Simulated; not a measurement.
## Electronic structure of PtS2F (slab) in real space

```yaml
crystal:
  lattice:
    - [3.42846, 0.00000, 0.00000]
    - [-1.71423, 2.96914, 0.00000]
    - [0.00000, 0.00000, 19.83450]
  atoms:
    - { symbol: Pt, position: [0.00000, 0.00000, 0.27312] }
    - { symbol: S, position: [0.33333, 0.66667, 0.34458] }
    - { symbol: S, position: [0.33333, 0.66667, 0.20167] }
    - { symbol: F, position: [0.33333, 0.66667, 0.43381] }
```

A point of a scan over the structure, not its minimum; not relaxed (largest force 1.1 eV/Å); PAW files of the earlier set (soft_1); the program warned that a starting moment wasn't kept; spin-polarised, but the moments vanished.

These are results of an electronic-structure code, DFT PBE+D3(BJ), scalar-relativistic, plane waves, PAW, not measurements.

Core electrons are frozen (PAW), and the valence fields are smoothed inside the atomic spheres.

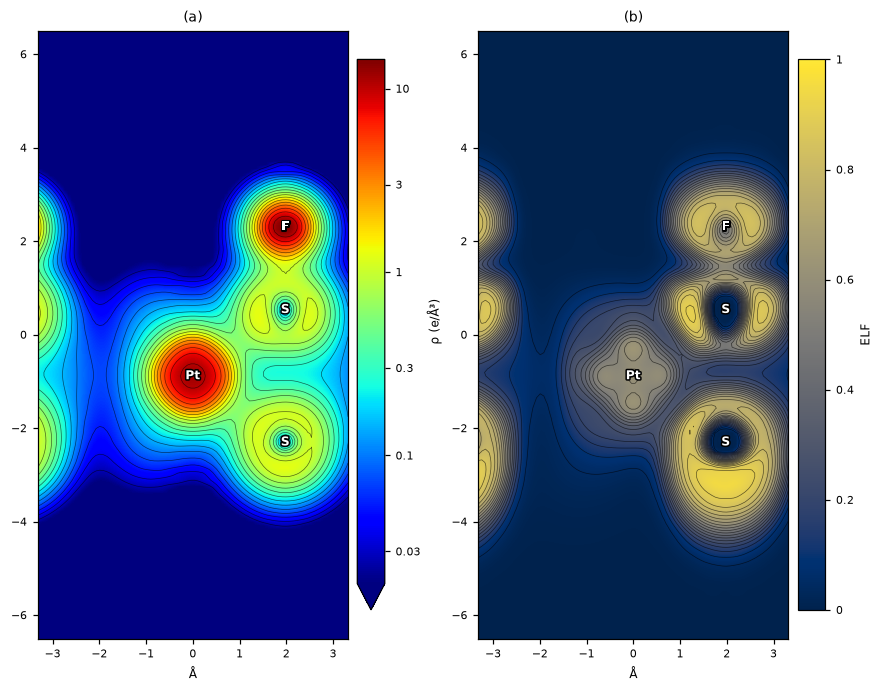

Figure 1. (a) valence charge density (pseudo); (b) ELF on the (110) plane of the calculation cell, a cut from vacuum to vacuum.

### Describe what can be read from this map.

- The section cuts through Pt, S and F sites.
- S–F (1.77 Å): ρ at the midpoint is about 1.1 e/Å³; the ELF peaks at about 0.70 between the atoms.
- Pt–S (2.43 Å): the density is about 0.6 e/Å³ at the midpoint; the ELF peaks at about 0.85 in the valence shell of S, 0.8 Å from its nucleus, and drops to about 0.30 between the two atoms.
- The density dies away to nearly zero in the vacuum.
- The ELF also peaks beside F, away from the bonds: lone-pair regions.
- The features right at Pt lie inside the PAW spheres, where the map follows smoothed inner orbitals and isn't to be read closely.

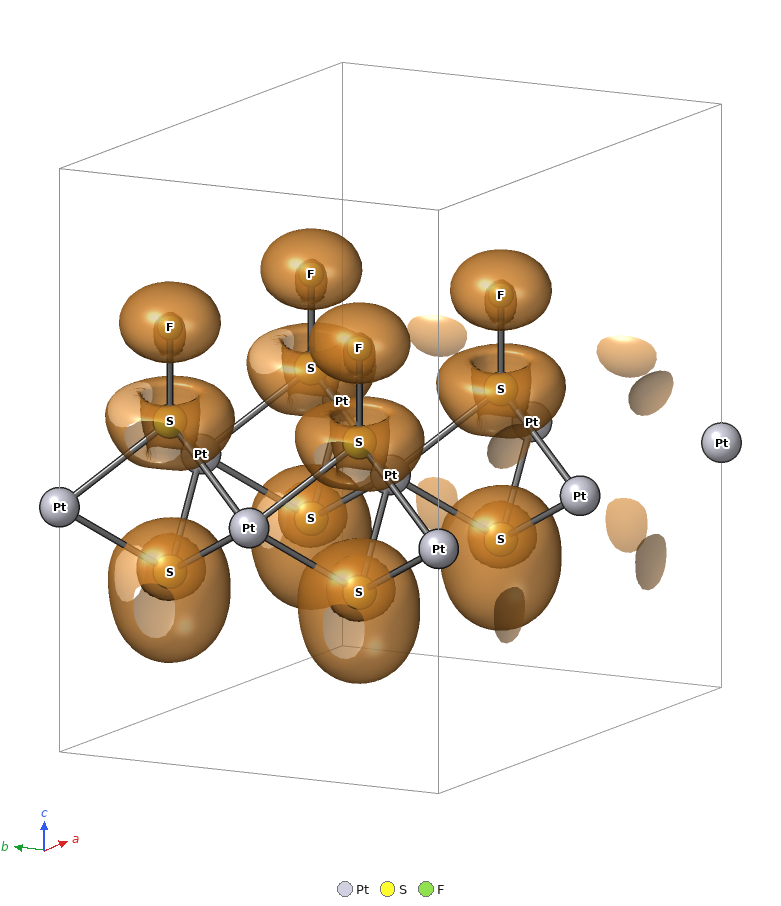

Figure 2. Isosurface of the electron localisation function at 0.7 (orange), seen at an oblique angle. Core shells and regions of very low density are left out. Sticks mark near contacts.

### What do the ELF domains correspond to?

The ELF exceeds this value in one region wrapped around F (its valence shell) and two regions wrapped around S (the valence shell of each), counted in one cell of 4 atoms. Counts are for one cell; the picture repeats the cell along the surface.

### Does the calculation make it a metal, or give it a gap?

It is gapless in this calculation (a metal or semimetal).

Run time: the PBE+D3(BJ) single point behind this (4 atoms in its input) needed 35 s of wall time on one thread of Arm Neoverse N1, with a peak memory of 0.43 GiB. Command: `dft run input.yaml --threads 1 --pin off --max-ram 3072MiB --backend cpu --events-out ev --progress --plain --runs-dir out`. The host was shared with other jobs. The program was a development build.
